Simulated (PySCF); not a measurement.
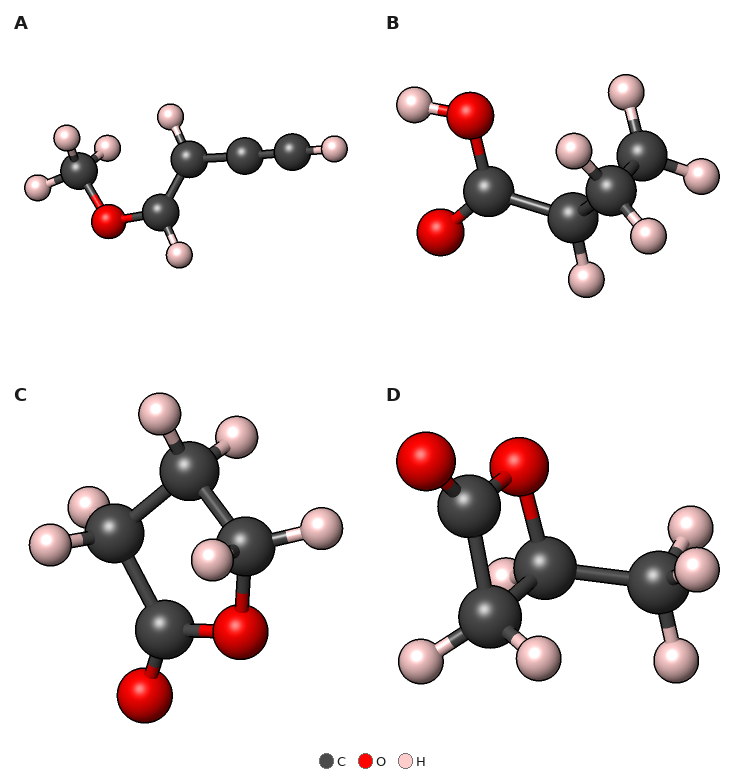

Source: calculation with PySCF.

Which panel belongs to which SMILES?
(1) C#C/C=C/OC
(2) O=C(O)C1CC1
(3) O=C1CCCO1
(4) C[C@H]1CC(=O)O1

Answer. A is (1), B is (2), C is (3), D is (4).

Time and hardware: 4 timed runs behind this (inputs of 12 atoms) took 34 to 50 s of wall time each, on one thread (processor not recorded).
